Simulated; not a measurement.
Run report: PaNiC2, single-point calculation (part 1 of 2)

- system: PaNiC2 (C2, 4 atoms in the cell)
- method: DFT PBE+U, scalar-relativistic, plane waves, PAW, Ueff = 3 eV on Pa atom 1 f

The structure was built on a prototype by a generator; it need not be a known phase. The run did not end well. It belongs to a series of runs on one base structure; here: typed occupation matrices (real harmonics drawn at random), symmetry off. Figures and captions count atoms from 1; the log counts them from 0 in places.

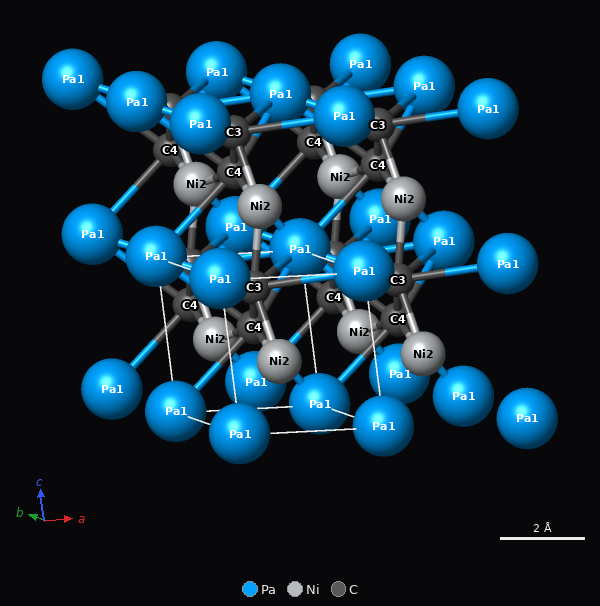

**Figure 1.** The structure (ball-and-stick view of the cell of the calculation, repeated 2 × 2 × 2, seen slightly off an axis; atoms are numbered from 1 in the order of the input).

### The input
```yaml
crystal:
  lattice:
    - [3.8111624077, 0.0402715303, 4.77e-08]
    - [0.0227095099, 2.2325427279, 3.0664055925]
    - [-0.0227095922, -2.2325422083, 3.0664059702]
  atoms:
    - { symbol: Pa, position: [0.0, 0.0081170438, 0.0081170438], spin: 0.93 }
    - { symbol: Ni, position: [0.5, 0.3942937969, 0.3942937969], spin: 0.05 }
    - { symbol: C, position: [0.4533191603, 0.5482591229, 0.8521300363] }
    - { symbol: C, position: [0.5466808397, 0.8521300363, 0.5482591229] }
  symmetry: { detect: false }
basis:
  ecutwfc: 420
  ecutrho_ratio: 4
kpoints:
  mp_grid: { grid: [4, 6, 6] }
hamiltonian:
  xc: pbe
  hubbard:
    occupation_matrices:
      s0a:
        matrix:
          - [0.98, 0.0, 0.0, 0.0, 0.0, 0.0, 0.0]
          - [0.0, 0.03, 0.0, 0.0, 0.0, 0.0, 0.0]
          - [0.0, 0.0, 0.98, 0.0, 0.0, 0.0, 0.0]
          - [0.0, 0.0, 0.0, 0.03, 0.0, 0.0, 0.0]
          - [0.0, 0.0, 0.0, 0.0, 0.03, 0.0, 0.0]
          - [0.0, 0.0, 0.0, 0.0, 0.0, 0.03, 0.0]
          - [0.0, 0.0, 0.0, 0.0, 0.0, 0.0, 0.03]
      s0b:
        matrix:
          - [0.03, 0.0, 0.0, 0.0, 0.0, 0.0, 0.0]
          - [0.0, 0.03, 0.0, 0.0, 0.0, 0.0, 0.0]
          - [0.0, 0.0, 0.03, 0.0, 0.0, 0.0, 0.0]
          - [0.0, 0.0, 0.0, 0.03, 0.0, 0.0, 0.0]
          - [0.0, 0.0, 0.0, 0.0, 0.03, 0.0, 0.0]
          - [0.0, 0.0, 0.0, 0.0, 0.0, 0.03, 0.0]
          - [0.0, 0.0, 0.0, 0.0, 0.0, 0.0, 0.03]
    sites:
      - { site: 0, l: f, u_eff: 3.0, starting_ns: [{ spin: up, occupation_matrix: s0a }, { spin: down, occupation_matrix: s0b }] }
    ns_hold: { iters: 10 }
scf:
  occupations: { method: gaussian, width: 0.05 }
  lower_state_search: "off"
output:
  forces: true
  stress: true
  eigenvalues: true
  populations: true
  hubbard: { sites: [{ species: Pa, l: f }] }
magnetization:
  spin_polarized: true
```

Run on 2 threads of an x86-64 CPU, shared host.

Launch command:
```bash
dft run input.yaml --threads 2 --pin off --max-ram 3072MiB --backend cpu --events-out ev --progress --plain --runs-dir out
```

### Output
```
Pa: projections on atomic orbitals take those of the free atom [Xe 4f14 5d10] 5f2 6s2 6p6 6d1 7s2, of charge +0.00 (hamiltonian.pseudopotentials.projection_atoms); the dataset's partial waves leave at most 6.5e-5 of an orbital's norm unspanned inside its sphere
Ni: projections on atomic orbitals take those of the free atom [Ne] 3s2 3p6 3d8 4s2, of charge +0.00 (hamiltonian.pseudopotentials.projection_atoms); the dataset's partial waves leave at most 1.6e-6 of an orbital's norm unspanned inside its sphere
C: projections on atomic orbitals take those of the free atom [He] 2s2 2p2, of charge +0.00 (hamiltonian.pseudopotentials.projection_atoms); the dataset's partial waves leave at most 3.7e-9 of an orbital's norm unspanned inside its sphere
band count auto-derived: 29, from the close of a first SCF at 24 (N_el = 39.0; filled up to band 20; 24 by the electrons, moments and atoms)
Engine: dft, x86_64-unknown-linux-gnu
Pseudopotentials: kind: paw
Pseudopotential: Pa, paw, valence charge 13, recommended cutoff 420 eV (normal), Pa.paw
Pseudopotential: Ni, paw, valence charge 18, recommended cutoff 420 eV (normal), Ni.paw
Pseudopotential: C, paw, valence charge 4, recommended cutoff 420 eV (normal), C.paw
Functional definition: PBE
  parameter kappa = 0.804
  parameter beta = 0.06672455060314922
  exchange = pbe_x(kappa = kappa, mu = beta*pi^2/3)
  correlation = pbe_c(beta = beta)
Crystal: 4 atoms, lattice volume = 52.176 Å³
Basis set: ecut = 420 eV, 1005 PW (Γ), exchange–correlation on 54×54×54 points (8 copies of the dense FFT grid, shifted against one another)
Bands: 24, of which v1, the nominal top of the filled ones, is band 20 counted from 1 (19 counted from 0)
Symmetry: 1 space group operations
k-points: 76 of 144 (time reversal used)
Non-local potential: Pa, projectors of the file, l = 0: 3, l = 1: 2, l = 2: 2, l = 3: 3
Non-local potential: Ni, projectors of the file, l = 0: 3, l = 1: 2, l = 2: 3, l = 3: 1
Non-local potential: C, projectors of the file, l = 0: 2, l = 1: 2, l = 2: 1
PAW form: soft (Blöchl's): semilocal exchange-correlation on the pseudo side does not see the compensation charge
PAW one-centre angular grid: Pa, 590 points (default); XC on 64 Gauss nodes
PAW one-centre angular grid: Ni, 590 points (default); XC on 64 Gauss nodes
PAW one-centre angular grid: C, 110 points (default); XC on 64 Gauss nodes
Initial density: superposition of atomic densities (chi_scale 0.1, normalization cell, long waves kept (reshape's long-wave potential 0.00 eV rms))
Starting moments: Σ|m| = 0.98 μB on 2 of 4 sites
Initial wavefunctions: pseudopotential atomic-orbital guess
Functional: x = pbe(κ = 0.804, μ = 0.2195149727645171), c = pbe(β = 0.06672455060314922)
```

The PBE+U single point behind this (4 atoms in its input) was stopped at its time limit after 76 s of wall time on 2 threads (processor not recorded). The program was a development build.
